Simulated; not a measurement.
## Band-structure calculation of Li

System: Li (Immm, 3 atoms in the cell).
Method: DFT PBE, scalar-relativistic, plane waves, PAW, no spin polarisation.

The structure was made by a generator, so it may or may not be a known phase. Figures and captions count atoms from 1; the log counts them from 0 in places.

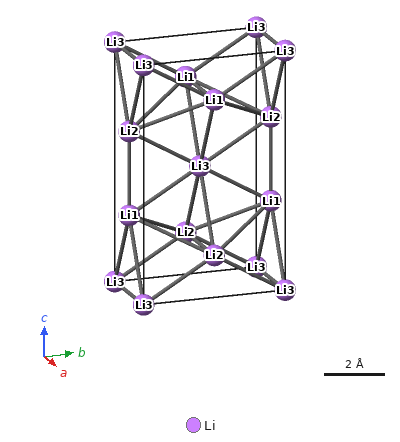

Fig. 1: The input geometry (ball-and-stick view of the cell 2 times as large as that of the calculation, set on its symmetry axes, seen at an oblique angle; atoms are numbered from 1 in the order of the input).

**Summary**

| quantity | value |
| --- | --- |
| outcome | converged |
| space group (tolerance 0.01 Å) | Immm (71) |
| electrons treated | 9 |
| free energy | −613.9818 eV |
| Fermi energy | 0.992 eV |
| gap on the k-point mesh | none (metallic) |
| pressure | 0.01 GPa |
| largest force (length of the vector) | 0.001 eV/Å |
| hardware | 1 thread of Arm Neoverse N1, 24 GiB of memory available, shared host |
| wall time | 4.5 min |
| peak memory | 1 GiB |

**Input**
```yaml
crystal:
  lattice:
    - [-1.430729, 2.528922, 4.2069141]
    - [1.430729, -2.528922, 4.2069141]
    - [1.430729, 2.528922, -4.2069141]
  atoms:
    - { symbol: Li, position: [0.324807, 0.824807, 0.5] }
    - { symbol: Li, position: [0.675193, 0.175193, 0.5] }
    - { symbol: Li, position: [0.0, 0.0, 0.0] }
basis:
  ecutwfc: 420
kpoints:
  mp_grid: { grid: [18, 18, 18] }
  band_path:
    path:
      - [[0.0, 0.0, 0.0], [0.5, 0.5, -0.5], [0.27891529, 0.72108471, -0.27891529]]
      - [[-0.27891529, 0.27891529, 0.27891529], [0.0, 0.0, 0.0], [0.34034073, -0.34034073, 0.34034073]]
      - [[0.65965927, 0.34034073, -0.34034073], [0.5, 0.5, -0.5]]
      - [[0.0, 0.0, 0.0], [0.0, 0.5, 0.0], [0.25, 0.25, 0.25], [0.5, 0.0, 0.0], [0.0, 0.0, 0.0], [0.0, 0.0, 0.5], [0.25, 0.25, 0.25]]
    npoints: 14
hamiltonian:
  xc: pbe
scf:
  occupations: { method: gaussian, width: 0.1 }
  n_extra_bands: 7
output:
  forces: true
  stress: true
  eigenvalues: true
  populations: true
  dos: { projected: true, de: 0.02, nscf_kmesh: { grid: [22, 22, 22] } }
  bader: true
  write_density: true
  write_potential: true
  elf: true
  volumetric_format: npy
```

Command:
```bash
dft run input.yaml --threads 1 --pin off --max-ram 3072MiB --backend cpu --events-out ev --progress --plain --runs-dir out
```

**Output**
```
scf.n_extra_bands = 7 over 5 filled bands (N_el = 9.0): the run solves 12 bands
Engine: dft, aarch64-unknown-linux-gnu
Pseudopotentials: kind: paw
Pseudopotential: Li, paw, valence charge 3, recommended cutoff 420 eV (normal), Li.paw
Functional definition: PBE
  parameter kappa = 0.804
  parameter beta = 0.06672455060314922
  exchange = pbe_x(kappa = kappa, mu = beta*pi^2/3)
  correlation = pbe_c(beta = beta)
Crystal: 3 atoms, lattice volume = 60.886 Å³
Basis set: ecut = 420 eV, 1191 PW (Γ), exchange–correlation on 72×72×72 points (8 copies of the dense FFT grid, shifted against one another)
Bands: 12, of which v1, the nominal top of the filled ones, is band 5 counted from 1 (4 counted from 0)
Symmetry: 8 space group operations
Space group: Immm (ITA 71), of the structure as read, at distance tolerance 3.9e-5 Å
k-points: 865 of 5832
Non-local potential: Li, projectors of the file, l = 0: 3, l = 1: 2, l = 2: 1
PAW form: soft (Blöchl's): semilocal exchange-correlation on the pseudo side does not see the compensation charge
PAW one-centre angular grid: Li, 110 points (default); XC on 64 Gauss nodes
Initial density: superposition of atomic densities (neutral atoms: chi_scale 0, normalization atom), corrected by the library's trained network
Initial wavefunctions: pseudopotential atomic-orbital guess
Functional: x = pbe(κ = 0.804, μ = 0.2195149727645171), c = pbe(β = 0.06672455060314922)
SCF iter   1: F=—  HF=-613.981855 eV  |F-HF|=—  |Δ(HF+E_count)|=         —  Δρ=6.47e-4  dr2=4.35e-4  ethr=1.77e-3  ⟨swp⟩=4.0  Hψ=54014  notcnv=0
preconditioner: auto → none  [metal: Δε(μ)=0.004 eV  Ē_g=7.144 eV  σ=0.100 eV  W_gap=0.02  n_scr=6 (ndim 8)  ℏωp=8.2 eV  f_vac=0.000  D(μ)=1.38/eV (n_scr^D=6)  sad-step TF]
SCF iter   2: F=—  HF=-613.981757 eV  |F-HF|=—  |Δ(HF+E_count)|=   9.76e-5  Δρ=4.51e-4  dr2=2.19e-4  ethr=4.83e-6  ⟨swp⟩=1.1  Hψ=17450  notcnv=0  defer=12
SCF iter   3: F=—  HF=-613.981780 eV  |F-HF|=—  |Δ(HF+E_count)|=   2.31e-5  Δρ=7.74e-5  dr2=6.46e-6  ethr=2.43e-6  ⟨swp⟩=1.0  Hψ=8732  notcnv=0  defer=12
SCF iter   4: F=—  HF=-613.981779 eV  |F-HF|=—  |Δ(HF+E_count)|=   7.99e-7  Δρ=5.63e-6  dr2=4.07e-8  ethr=7.17e-8  ⟨swp⟩=1.1  Hψ=8904  notcnv=0  defer=12
iter 5 did not close the SCF: its close was put off for the readings that it lacked (scf_convergence_deferred on its scf_iter line)
SCF iter   5: F=-613.981779 eV  HF=-613.981779 eV  |F-HF|=1.28e-9  |Δ(HF+E_count)|=   8.41e-9  Δρ=1.30e-6  dr2=2.79e-9  ethr=4.53e-10  ⟨swp⟩=2.7  Hψ=12661  notcnv=0  defer=12
SCF iter   6: F=-613.981779 eV  HF=-613.981779 eV  |F-HF|=2.22e-11  |Δ(HF+E_count)|=  6.48e-10  Δρ=2.43e-7  dr2=1.59e-11  ethr=3.09e-11  ⟨swp⟩=6.2  Hψ=44593  notcnv=0
SCF 1 converged in 6 iterations: F = -613.981779 eV  dr2 = 1.59e-11
  greatest PAW one-centre occupation: 1.000 electrons in one spin orbital (limit 2), on the Li atom at site 1 (counted from 0), in its partial waves of l = 0
NSCF: frozen V_eff on 158 k-points
NSCF: frozen V_eff on 1530 k-points
SCF converged after 6 iterations
Free energy (F): -613.981779 eV
Harris-Foulkes:  -613.981779 eV  (|F-HF|=2.22e-11)
Internal energy: -613.974887 eV  (E = F + TS)
E sigma→0 (E₀):  -613.978333 eV
Entropy (-TS):   -0.006893 eV (-2.298 meV/atom)
Fermi energy:    0.992010 eV
--- Per-component energies (eV) ---
  E_band       = -274.356514
  E_kinetic    = 63.619803
  E_local      = -398.018495  (includes V_loc(G=0)·N_el)
  E_nonlocal   = -99.730091
  E_hartree    = 118.285930
  E_xc         = -30.205595
  E_vxc        = -38.882814  (∫ρ·V_xc dr)
  E_paw        = -63.037132  (= ΣΔE_a)
  E_vpaw       = -37.916845  (= ΣTr[D̂ρ^β])
  E_aug_tail   = 0.000063  (compensation charges beyond the density's cutoff)
  E_ewald      = -204.889369
  E_smearing   = -0.006893  (= −TS)
  E_closure    = -0.000000  (closes the sum)
  Σ components = -613.981779   (vs F -613.981779, Δ=0.00e0)
--- Forces (eV/Å), atoms counted from 1 ---
  atom   1  Li     0.00000000     0.00000000     0.00109540
  atom   2  Li     0.00000000     0.00000000    -0.00109540
  atom   3  Li     0.00000000     0.00000000     0.00000000
  max |Σ_I F_I| component: 9.86e-32 eV/Å
--- Stress (GPa, compression-positive) ---
        0.001417       0.000000       0.000000
        0.000000       0.008433       0.000000
        0.000000       0.000000       0.013980
  P = ⅓ Tr σ = 0.0079 GPa (0.079 kbar)
--- Band table (eV; the first three rows and the last of 865) ---
  k-point 0: bands = ["-45.5669", "-45.5374", "-45.5295", "-2.5455", "2.8624", "3.0236", "3.0951", "3.2898", "6.8421", "6.9224", "13.2109", "13.5140"]
  k-point 1: bands = ["-45.5664", "-45.5371", "-45.5293", "-2.4897", "2.6043", "2.8205", "3.3893", "3.6732", "6.8478", "6.9354", "12.8124", "12.8298"]
  k-point 2: bands = ["-45.5649", "-45.5361", "-45.5286", "-2.3223", "2.3860", "2.5779", "3.9222", "4.2338", "6.8649", "6.9695", "11.5669", "11.9921"]
  k-point 864: bands = ["-45.5624", "-45.5376", "-45.5338", "-0.9883", "-0.9511", "0.8872", "3.8055", "9.0583", "9.2337", "9.8382", "10.1816", "11.4728"]
--- Löwdin populations: 3 sites ---
  site symbol       q [e]
     0     Li      2.9089
     1     Li      2.9089
     2     Li      2.8748
  spilling = 0.034150 (of n_electrons = 9.000000)
--- Bader charges: 3 sites ---
  site symbol  charge [e]  shift [e] shared [e]
     0     Li      0.7882     0.0005    -0.0026
     1     Li      0.7882     0.0005    -0.0026
     2     Li      0.7854     0.0005     0.0052
  maxima off the nuclei: 8, with 2.3618 electrons
  on the straight line to a nucleus their density falls by 3.3e-2 to 5.1e-2 of itself; PAW files or a low cutoff
  can make one that falls by little (a run on other files and one at a higher cutoff tell): if they did, read the shared
  charge, to which what the maxima have on the atom's side is counted
  estimated error of the sums over rays = 8.6e-4 e
```

**File bader_charges.tsv**
```
# site	symbol	x_ang	y_ang	z_ang	partial_charge_e	electrons	volume_ang3	relative_density_drop	shared_charge_e	partial_wave_shift_e
# quadrature_error_electrons = 8.6e-4
0	Li	1.4307	0.0000	2.7329	0.78822	2.21178	5.48	-	-0.00258	0.00051
1	Li	0.0000	2.5289	1.4740	0.78822	2.21178	5.48	-	-0.00258	0.00051
2	Li	0.0000	0.0000	0.0000	0.78538	2.21462	5.50	-	0.00516	0.00051
-	-	1.4307	2.0033	-2.4519	-0.47830	0.47830	9.01	5.12e-2	-	-
-	-	1.4305	-0.0001	1.1340	-0.17343	0.17343	3.26	3.26e-2	-	-
-	-	0.0001	0.0008	1.7257	-0.05122	0.05122	0.93	5.00e-2	-	-
-	-	0.0000	0.5255	1.7550	-0.47800	0.47800	9.01	5.12e-2	-	-
-	-	1.4307	2.0034	2.4519	-0.47814	0.47814	9.01	5.12e-2	-	-
-	-	-0.0001	-0.0008	6.6882	-0.05122	0.05122	0.93	5.00e-2	-	-
-	-	0.0002	2.5291	3.0730	-0.17326	0.17326	3.25	3.26e-2	-	-
-	-	0.0000	0.5256	6.6588	-0.47826	0.47826	9.01	5.12e-2	-	-
```

**File populations.tsv**
```
# site	symbol	l	j	q
# orbitals = lowdin
# n_electrons = 9.000000
# spilling = 0.034150
0	Li	0_1S	-	1.976945
0	Li	0_2S	-	0.931976
1	Li	0_1S	-	1.976945
1	Li	0_2S	-	0.931976
2	Li	0_1S	-	1.975542
2	Li	0_2S	-	0.899261
```

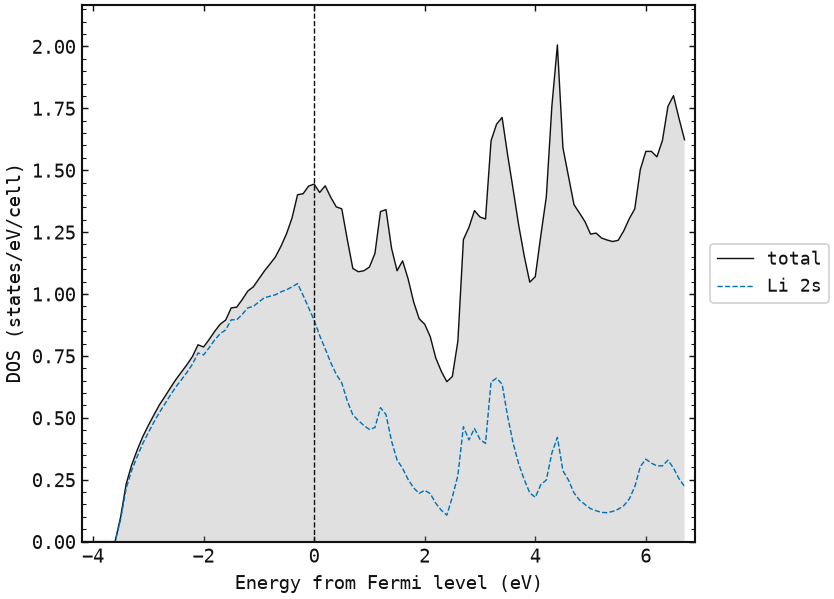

Fig. 2: Density of states (projected on Löwdin-orthogonalised atomic shells), with energies from the Fermi level. There are states at the Fermi level: a metal at this level of theory.

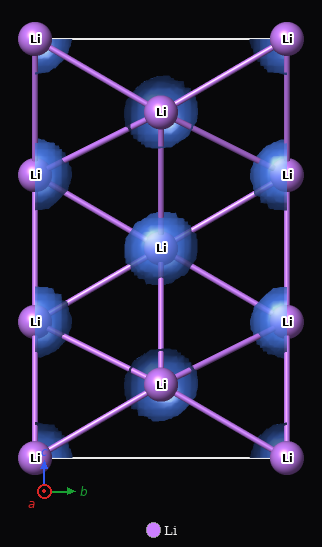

Fig. 3: Isosurface of the valence pseudo-density at 0.1 e/Å³ (blue), seen along the a axis. Sticks mark near contacts. The outline is the cell set on symmetry axes. At this value the density breaks into separate islands; it holds about 65 % of the electrons treated as valence (semicore included). It is pinched off along the Li–Li (2.86 Å), Li–Li (2.93 Å), Li–Li (3.08 Å) and Li–Li (3.17 Å) contacts. On the grid the lowest density along these lines, outside the cores, is 0.05 e/Å³ (Li–Li, 2.86 Å), 0.05 e/Å³ (Li–Li, 2.93 Å), 0.05 e/Å³ (Li–Li, 3.08 Å) and 0.05 e/Å³ (Li–Li, 3.17 Å). In a PAW calculation such maps are meaningful between the atoms, not at the nuclei.

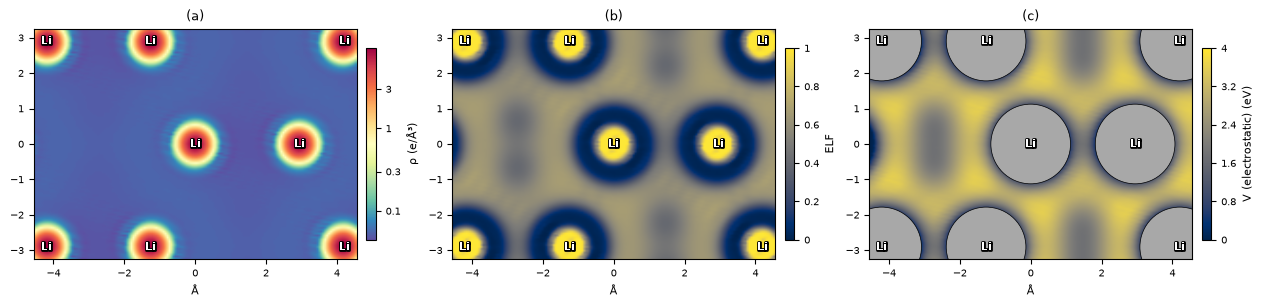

Fig. 4: (a) valence charge density (pseudo); (b) ELF; (c) electrostatic potential energy of an electron on the (11̄0) plane of the conventional cell. Grey discs, where drawn, cover atomic cores. Li–Li (3.17 Å): ρ is about 0.06 e/Å³ halfway; the ELF peaks at about 0.60 between the atoms. Away from the nuclei the density in this plane falls to 0.04 e/Å³ at its lowest. The strong features right at Li lie inside the PAW spheres (semicore, d or f shells) and say nothing about bonding. Outside the cores the potential energy rises away from the atoms and is highest about 1.8 Å from the nearest atoms; outside the discs it spans about 3 eV, and its zero is arbitrary.
